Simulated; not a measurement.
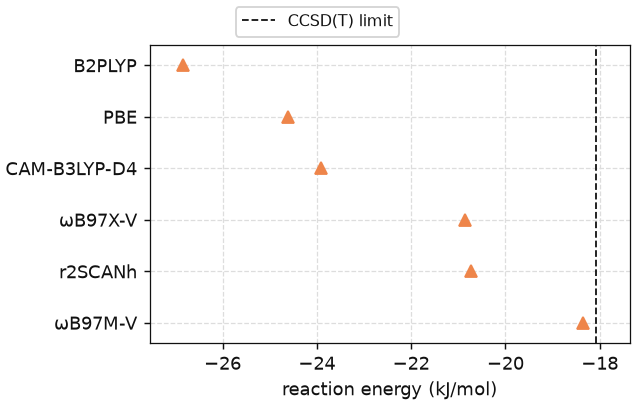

Electronic reaction energy of C₂H₈S₂Si (CS[SiH](C)S) + H₂ ([H][H]) → CH₆S₂Si (CS[SiH2]S) + CH₄ (C) (SMILES in brackets) at several levels (functionals in def2-TZVPP unless a basis is named), isolated molecules at PBE0-D4 triple-zeta geometries, minima by their frequencies, no zero-point or thermal terms. The line is frozen-core CCSD(T) at the basis limit (MP2 extrapolated from triple and quadruple zeta, plus CCSD(T) less MP2 in a smaller set). B2PLYP holds a correlation term that converges slowly with the basis, so part of the distance to the limit is basis error. No dispersion term is added to B2PLYP, PBE and r2SCANh.

What range do the values span, the line included?

Answer. From −26.8 kJ/mol (B2PLYP) to −18.1 kJ/mol (CCSD(T) limit).

Which level comes closest to the line (CCSD(T) limit), and which misses most?

Answer. Closest ωB97M-V (−18.3 kJ/mol), against −18.1 kJ/mol; farthest B2PLYP (−26.8 kJ/mol).

Note: one conformer of each flexible molecule.
